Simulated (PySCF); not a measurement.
NMR shielding calculation, with input and output: CH₃F₃Si

System: CH₃F₃Si.
Method: GIAO KT2/pcSseg-1 NMR shielding, non-relativistic, IEF-PCM dichloromethane (PySCF 2.14.0).

The geometry comes from this level: GFN2-xTB. It belongs to a series of runs on one base structure; here: solvent dichloromethane; KT2/pcSseg-1; conv 1e-07. Figures and captions count atoms from 1; the log counts them from 0 in places.

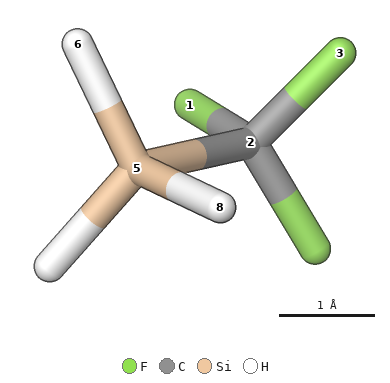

**Figure 1.** The structure (stick view, seen at a tilt; atoms are numbered from 1 in the order of the input). Bond lengths as drawn: C–F 1.35 Å, C–Si 1.95 Å and H–Si 1.46 Å.

### Key numbers

```tsv
quantity	value
outcome	converged
total energy	−635.927127 hartree
HOMO	−8.03 eV
LUMO	−0.62 eV
dipole moment	2.85 D
isotropic shielding, F	218.2 to 218.4 ppm
isotropic shielding, C	45.2 ppm
isotropic shielding, Si	433.9 ppm
isotropic shielding, H	27.5 ppm
hardware	1 CPU thread, shared host
wall time	11 s
peak memory	0.48 GiB
```

### Notes

Settings chosen away from the usual ones: solvent dichloromethane; KT2/pcSseg-1; conv 1e-07.

### The input
```
{"job": {"kind": "nmr", "xc": "KT2", "basis": "pcSseg-1", "solvent": "dichloromethane", "pop": true, "scf": {"conv": 1e-07}}, "charge": 0, "multiplicity": 1}
F      1.531121    -0.209961    -1.109618
C      0.911185    -0.048143     0.076980
F      1.446693     1.058938     0.630317
F      1.308469    -1.080037     0.849078
Si    -1.026527     0.057990    -0.094790
H     -1.256390     1.215126    -0.951736
H     -1.406131    -1.213745    -0.698402
H     -1.499363     0.229245     1.273607
```

The first line tells a small driver script what to run in PySCF; the rest is the geometry in Å.

Launched with:
```bash
OMP_NUM_THREADS=1 python <driver script> task.json out
```

### Output
```
final grid: 74064 points
cycle   1  E = -635.7838343276  dE =  5.576e-01  |g| = 9.749e-01  |ddm| = 2.381e+00
cycle   2  E = -635.4230316218  dE =  3.608e-01  |g| = 1.813e+00  |ddm| = 1.259e+00
cycle   3  E = -635.9259824009  dE = -5.030e-01  |g| = 6.906e-02  |ddm| = 8.737e-01
cycle   4  E = -635.9268398769  dE = -8.575e-04  |g| = 3.451e-02  |ddm| = 8.932e-02
cycle   5  E = -635.9271189900  dE = -2.791e-04  |g| = 6.668e-03  |ddm| = 3.564e-02
cycle   6  E = -635.9271271549  dE = -8.165e-06  |g| = 1.171e-03  |ddm| = 6.903e-03
cycle   7  E = -635.9271274677  dE = -3.128e-07  |g| = 2.131e-04  |ddm| = 1.503e-03
cycle   8  E = -635.9271274763  dE = -8.648e-09  |g| = 8.609e-05  |ddm| = 2.454e-04
converged SCF energy = -635.9271274763

GIAO shielding tensors (ppm)
atom      isotropic    diamagn.    paramagn.     s11        s22        s33       span
  0 F      218.378     475.636    -257.258    121.657    220.611    312.865    191.207
  1 C       45.201     245.689    -200.489     42.174     42.219     51.209      9.036
  2 F      218.342     475.640    -257.298    121.661    220.513    312.853    191.192
  3 F      218.219     475.650    -257.431    121.577    220.301    312.780    191.203
  4 Si     433.856     881.599    -447.744    422.906    423.450    455.211     32.305
  5 H       27.486      28.235      -0.749     24.331     25.909     32.218      7.886
  6 H       27.491      28.247      -0.756     24.335     25.925     32.214      7.879
  7 H       27.495      28.255      -0.760     24.338     25.932     32.215      7.877
```

Hardware used: one thread of Intel Xeon at 2.7 GHz. The machine was shared with other jobs.
